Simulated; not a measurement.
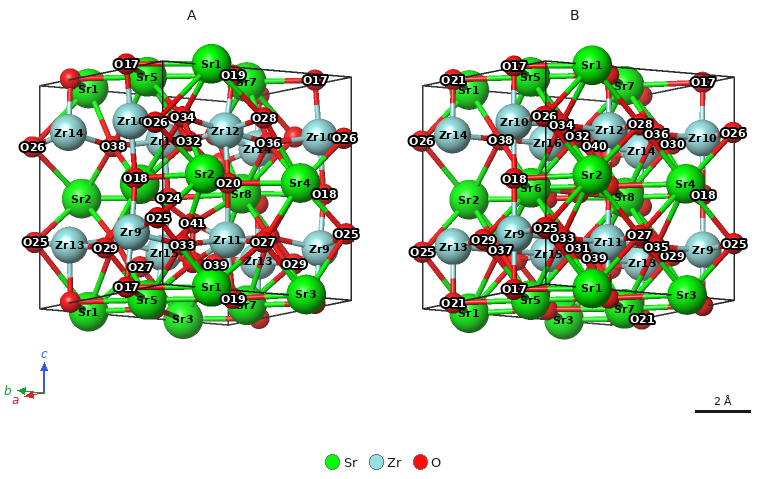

Two geometries of a defect cell of composition Sr8Zr8O25 (cell charge +1), drawn at one scale. One is the start of a relaxation, the other its converged end. Style: ball-and-stick. Shown: the cell of the calculation (origin shifted), from a free direction.

Computed with an electronic-structure code, DFT, PBEsol, PAW, plane waves. (plane-wave cutoff 420 eV; k-point mesh 1 × 1 × 1; mesh shifted by (0.25, 0.25, 0.25); collinear spin; atoms relaxed in a fixed cell; force threshold 0.03 eV/Å; at most 80 steps)

**Which of the two is the end point?**

Structure A is the relaxed one. The atoms of the start lie slightly off their symmetric places, so part of the fall in energy undoes that. Over 15 geometry steps the energy falls by 5.569 eV per cell of the calculation. The largest force component goes from 6 to 0.017 eV/Å. The atom that moves furthest is an O atom (1.14 Å roughly along −c). Largest moves by element: O 1.14 Å, Sr 0.35 Å, Zr 0.15 Å. The cell stays as it was. Some distances before and after: O–Sr 2.902 → 3.535 Å, O–Sr 2.886 → 3.503 Å, O–Zr 2.916 → 2.316 Å, O–Sr 2.911 → 3.506 Å. New bonds form, among them: O–Zr (2.88 → 2.28 Å), O–Zr (2.92 → 2.32 Å). Among the angles between lasting bonds that change: Sr–O–Sr 179.0° → 118.6°, Zr–O–Zr 178.1° → 148.0°, O–Zr–O 90.1° → 117.0°. The run took 15 s on 1 × NVIDIA GB200 with 8 threads of Arm Neoverse-V2, peak memory 1.7 GiB.

Limits of the set-up: the periodic images lie only 8.3 Å apart, so the values are limited by the cell's size; the cell is charged, on a uniform background, and energies carry no finite-size correction.
